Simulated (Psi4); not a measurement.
# AlH2O2F (SMILES [OH][Al]([OH])[F]): M06-L/def2-SVPD

Aim: the vertical ionisation energy of AlH2O2F at M06-L/def2-SVPD, from 2 runs. 

The calculation is run with Psi4 1.11.

4 further runs of the same task are left out: 4 set aside as unsound or not needed.

### 1 The molecule

AlH2O2F has 6 atoms, charge 0, and is taken as a singlet. As SMILES, `[OH][Al]([OH])[F]`. The shape is that of a PBE0-D4/def2-TZVP optimisation. This is one conformer, not always the lowest.

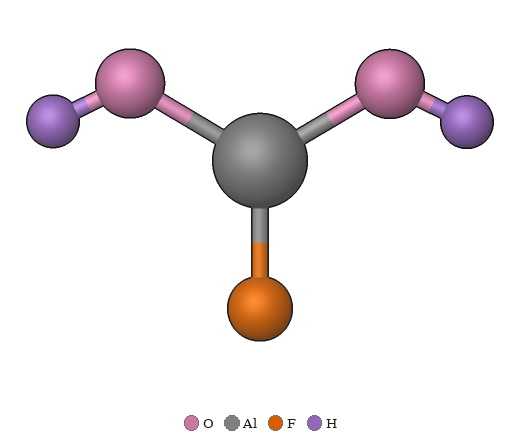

Viewed from a chosen angle; oxygen pink, aluminium grey, fluorine orange, hydrogen purple.

### 2 A single-point energy at M06-L/def2-SVPD

alfh2o2.xyz

```xyz
6
AlFH2O2
O     -0.572600     1.327600    -0.678800
Al    -0.045500    -0.145500    -0.067500
O      1.058000    -0.139600     1.199000
F     -0.598500    -1.564400    -0.695900
H     -1.198300     1.397500    -1.397100
H      1.399100    -0.939600     1.594000
```

calc.py

```python
import psi4

psi4.set_memory('1600 MB')
psi4.set_num_threads(1)
psi4.set_output_file('run.log', False)

with open('alfh2o2.xyz') as f:
    atoms = ''.join(f.readlines()[2:])
m = psi4.geometry('0 1\n' + atoms + 'symmetry c1')

psi4.set_options({
    'basis': 'def2-SVPD',
    'puream': True,
    'e_convergence': 1e-09,
    'd_convergence': 1e-08,
    'scf_type': 'pk',
    'dft_radial_points': 99,
    'dft_spherical_points': 590,
})

energy_value, wavefunction = psi4.energy('M06-L', molecule=m, return_wfn=True)
psi4.oeprop(wavefunction, 'MAYER_INDICES', 'QUADRUPOLE', 'MULLIKEN_CHARGES', title='M06-L')
print(f'total energy {energy_value:.8f} hartree = {energy_value * 27.211386:.5f} eV')
```

On the command line:

```
$ python calc.py
```

run.log:

```text
[...]
  Running in c1 symmetry.
[...]
  Nuclear repulsion =  161.360137223680454
[...]
  Multiplicity = 1
[...]
  Nalpha       = 20
  Nbeta        = 20
[...]
    Number of basis functions: 109
[...]
   @RKS iter   1:  -493.30346001577527   -3.17724e-01   1.10127e-02 ADIIS/DIIS
[...]
   @RKS iter  12:  -493.82561397126705   -8.12861e-12   2.02773e-09 DIIS
[...]
    Orbital Energies [Eh]
    ---------------------
    Doubly Occupied:
       1A    -55.783941     2A    -24.475980     3A    -18.970550
       4A    -18.970515     5A     -4.137814     6A     -2.649173
       7A     -2.644494     8A     -2.641821     9A     -1.112340
      10A     -0.954546    11A     -0.947333    12A     -0.494907
      13A     -0.455682    14A     -0.417779    15A     -0.372555
      16A     -0.372351    17A     -0.320862    18A     -0.308812
      19A     -0.308142    20A     -0.293045
[...]
  @RKS Final Energy:  -493.82561397126705
   => Energetics <=
    Nuclear Repulsion Energy =            161.3601372236804536
    One-Electron Energy =               -1006.9251519367094261
    Two-Electron Energy =                 398.9277758933358768
    DFT Exchange-Correlation Energy =     -47.1883751515739505
    Empirical Dispersion Energy =           0.0000000000000000
    VV10 Nonlocal Energy =                  0.0000000000000000
    Total Energy =                       -493.8256139712670461
[...]
 Multipole Moments:
 ------------------------------------------------------------------------------------
     Multipole            Electronic (a.u.)      Nuclear  (a.u.)        Total (a.u.)
 ------------------------------------------------------------------------------------
 L = 1.  Multiply by 2.5417464519 to convert [e a0] to [Debye]
 Dipole X            :         -0.8974863            0.7981690           -0.0993173
 Dipole Y            :         -2.3028442            2.0481412           -0.2547030
 Dipole Z            :         -1.0202650            0.9072918           -0.1129732
 Magnitude           :                                                    0.2958048
 L = 2.  Multiply by 1.3450342976 to convert [e a0^2] to [Debye ang]
 Quadrupole XX       :        -83.4636647           64.7676684          -18.6959962
 Quadrupole XY       :          3.9432165           -7.1873049           -3.2440884
[...]
  Mulliken Charges: (a.u.)
   Center  Symbol    Alpha    Beta     Spin     Total
       1     O     4.38868  4.38868  0.00000 -0.77736
       2    AL     5.55538  5.55538  0.00000  1.88925
       3     O     4.38868  4.38868  0.00000 -0.77736
       4     F     4.84930  4.84930  0.00000 -0.69860
       5     H     0.40898  0.40898  0.00000  0.18204
       6     H     0.40899  0.40899  0.00000  0.18203
   Total alpha = 20.00000, Total beta = 20.00000, Total charge = -0.00000
  Mayer Bond Indices:
[...]
```

On the terminal:

```text
total energy -493.82561397 hartree = -13437.67940 eV
```

Run time: 25 s. Hardware: 1 thread of Intel Xeon 6975P-C (Granite Rapids), shared host; peak memory 0.56 GiB.

### 3 The doublet cation, same level

run.py

```python
import psi4

psi4.set_memory(1600000000)
psi4.set_num_threads(1)
psi4.core.set_output_file('psi4.out', False)

m = psi4.geometry("""
1 2
O     -0.572600     1.327600    -0.678800
Al    -0.045500    -0.145500    -0.067500
O      1.058000    -0.139600     1.199000
F     -0.598500    -1.564400    -0.695900
H     -1.198300     1.397500    -1.397100
H      1.399100    -0.939600     1.594000
symmetry c1
""")

psi4.set_options({
    'reference': 'uks',
    'puream': True,
    'e_convergence': 1e-09,
    'd_convergence': 1e-08,
    'scf_type': 'pk',
    'dft_radial_points': 99,
    'dft_spherical_points': 590,
    'maxiter': 200,
})

e_tot, wfn = psi4.energy('m06-l/def2-SVPD', molecule=m, return_wfn=True)
psi4.oeprop(wfn, 'MAYER_INDICES', 'LOWDIN_CHARGES', 'MULLIKEN_CHARGES', title='M06-L')
print(f'total energy {e_tot:.8f} hartree = {e_tot * 27.211386:.5f} eV')
```

On the command line:

```
$ python run.py
```

psi4.out:

```text
[...]
  Running in c1 symmetry.
[...]
  Nuclear repulsion =  161.360137223680454
[...]
  Multiplicity = 2
[...]
  Nalpha       = 20
  Nbeta        = 19
[...]
    Number of basis functions: 109
[...]
   @UKS iter   1:  -493.14496285213244   -1.59227e-01   7.85774e-03 DIIS/ADIIS
[...]
   @UKS iter  23:  -493.40254122240617   -1.23919e-11   9.61626e-09 DIIS
[...]
   @S^2 Observed:                7.601121064E-01
[...]
    Orbital Energies [Eh]
    ---------------------
    Alpha Occupied:
       1A    -56.058111     2A    -24.681762     3A    -19.305666
       4A    -19.305621     5A     -4.411425     6A     -2.922103
       7A     -2.916989     8A     -2.916565     9A     -1.315566
      10A     -1.280140    11A     -1.274359    12A     -0.797005
      13A     -0.763890    14A     -0.647714    15A     -0.644552
      16A     -0.636800    17A     -0.625430    18A     -0.601132
      19A     -0.569186    20A     -0.562830
    Alpha Virtual:
      21A     -0.257926    22A     -0.205118    23A     -0.171489
      24A     -0.156008    25A     -0.112607    26A     -0.089606
[...]
  @UKS Final Energy:  -493.40254122240617
   => Energetics <=
    Nuclear Repulsion Energy =            161.3601372236804536
    One-Electron Energy =                -995.9649029378327896
    Two-Electron Energy =                 388.0323816242191697
    DFT Exchange-Correlation Energy =     -46.8301571324729906
    Empirical Dispersion Energy =           0.0000000000000000
    VV10 Nonlocal Energy =                  0.0000000000000000
    Total Energy =                       -493.4025412224061711
[...]
 Multipole Moments:
 ------------------------------------------------------------------------------------
     Multipole            Electronic (a.u.)      Nuclear  (a.u.)        Total (a.u.)
 ------------------------------------------------------------------------------------
 L = 1.  Multiply by 2.5417464519 to convert [e a0] to [Debye]
 Dipole X            :         -0.5184880            0.7981690            0.2796810
 Dipole Y            :         -1.3309775            2.0481412            0.7171637
 Dipole Z            :         -0.5895919            0.9072918            0.3176999
 Magnitude           :                                                    0.8327536
[...]
  Mulliken Charges: (a.u.)
   Center  Symbol    Alpha    Beta     Spin     Total
       1     O     4.53830  3.97954  0.55876 -0.51783
       2    AL     5.47501  5.53711 -0.06210  1.98788
       3     O     4.53834  3.97945  0.55888 -0.51779
       4     F     4.81041  4.81328 -0.00286 -0.62369
       5     H     0.31898  0.34532 -0.02634  0.33571
       6     H     0.31897  0.34531 -0.02634  0.33573
   Total alpha = 20.00000, Total beta = 19.00000, Total charge =  1.00000
  Lowdin Charges: (a.u.)
   Center  Symbol    Alpha    Beta     Spin     Total
[...]
```

Standard output:

```text
total energy -493.40254122 hartree = -13426.16700 eV
```

Run time: 68 s. Hardware: 1 thread of Intel Xeon 6975P-C (Granite Rapids), shared host; peak memory 0.57 GiB.

### 4 Outcome

Level: M06-L/def2-SVPD.

| quantity | value |
| --- | --- |
| singlet AlH2O2F: total energy | -493.82561 Eh |
| singlet AlH2O2F: dipole moment | 0.75 D |
| singlet AlH2O2F: HOMO energy | -7.97 eV |
| singlet AlH2O2F: LUMO energy | -0.98 eV |
| singlet AlH2O2F: HOMO–LUMO gap | 6.99 eV |
| doublet cation: total energy | -493.40254 Eh |
| doublet cation: HOMO energy (highest over α and β) | -15.24 eV |
| doublet cation: LUMO energy (lowest over α and β) | -15.06 eV |
| doublet cation: ⟨S²⟩ | 0.760 |
| vertical ionisation energy (to the doublet cation) | 11.512 eV |

**Reading.** Removing an electron at fixed nuclei costs 11.51 eV (1111 kJ/mol). The negative HOMO energy of the first species, 7.97 eV, lies 3.54 eV below that difference. Mulliken charges (doublet cation) run from -0.62 on F4 to +1.99 on Al2; in a basis this large or diffuse they mean little.
